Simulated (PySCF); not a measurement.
Input

```
{"job": {"kind": "nmr", "xc": "PBE0", "basis": "pcSseg-1"}, "charge": 0, "multiplicity": 1}
C     -2.807945    -0.305964    -0.691414
C     -1.505598    -0.143011    -0.993175
C     -0.563536     0.056031     0.142428
C      0.846060     0.235497    -0.134331
C      1.575187     0.248788    -1.300497
C      2.932313     0.466629    -0.925177
C      2.927130     0.570775     0.435672
O      1.679102     0.434330     0.915756
C     -1.116991     0.054297     1.384882
Si    -2.950643    -0.210206     1.175900
H     -3.567779    -0.456672    -1.460480
H     -1.122319    -0.150460    -2.018855
H      1.186571     0.114510    -2.306771
H      3.798590     0.536927    -1.578863
H      3.709378     0.737545     1.171651
H     -0.507208     0.193246     2.278496
H     -3.795254     0.928008     1.655784
H     -3.472285    -1.463618     1.804763
```

Run with:

```sh
OMP_NUM_THREADS=1 python probes_run.py task.json out
```

Geometry: PBE0-D3(BJ)/def2-SVP.

Theory: PBE0/pcSseg-1, SCF density, gas phase, non-relativistic in PySCF.

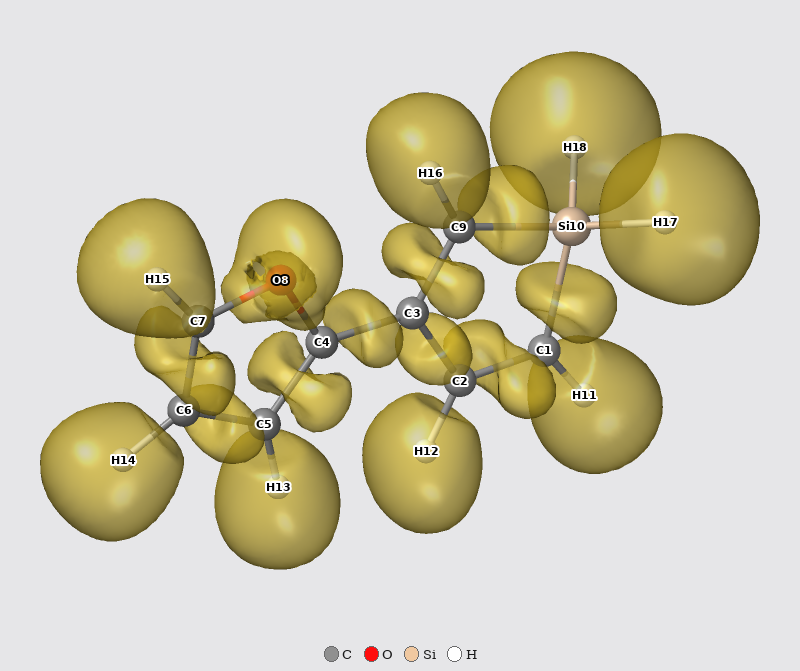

C$_{8}$H$_{8}$OSi (SMILES C1=CC(c2ccco2)=C[SiH2]1). Isosurface of the ELF at 0.75 (yellow), seen at a tilt. Only the valence region is drawn (cores and ρ < 0.01 e/Å³ removed).

Question: Where are the electrons localised?

Answer: The surface consists of seven regions between bonded C–C atoms (shared pairs), two regions between bonded C–Si atoms (shared pairs), eight regions around hydrogen nuclei and one region on O in which the atom's valence shell and bonds are merged.

Values along some short contacts:
C–O (1.34 Å): the ELF peaks at about 0.90 between the atoms; a shared but strongly polarised pair. C–C (1.35 Å): the ELF peaks at about 0.95 between the atoms (a covalent bond).

The PBE0/pcSseg-1 NMR shielding run behind this (18 atoms in its input) took 1.7 min of wall time on one thread of Arm Neoverse N1, with a peak memory of 1 GiB. The host was shared with other jobs.
